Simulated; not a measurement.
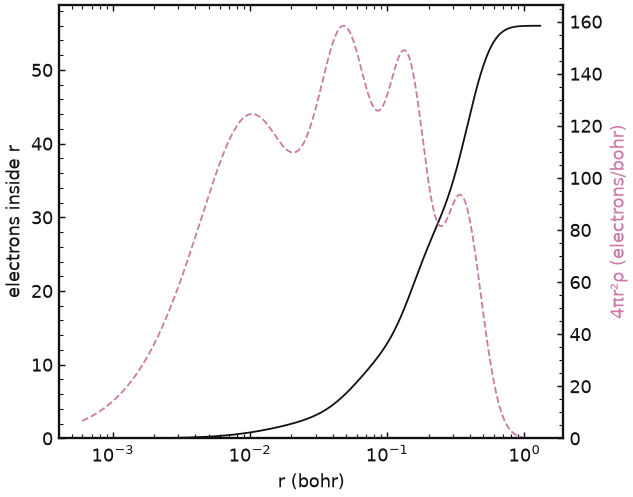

The Po²⁸⁺ ion; electrons: [Kr] 4d10 4f10 (4f5/2: 6, 4f7/2: 4). All numbers are computed, not measured: Dirac Kohn-Sham, PBE, spin-unpolarised, spherical densities, finite nucleus (the in-house radial solver).

The plot shows the number of electrons inside radius r (solid) and the radial density 4πr²ρ (dashed).

Q: Describe it and give its main numbers.

Answer: The count levels off at 56 electrons. Half of them lie within 0.220 bohr, 90 % within 0.498 bohr and 99 % within 0.726 bohr. The radial density has minima at 0.0207, 0.0852 and 0.247 bohr, where the count stands at 2.0, 11.0 and 30.2; these part the shells that the density resolves.

Time and hardware: the run behind this needed 0.13 s of wall time on one thread (processor not recorded).
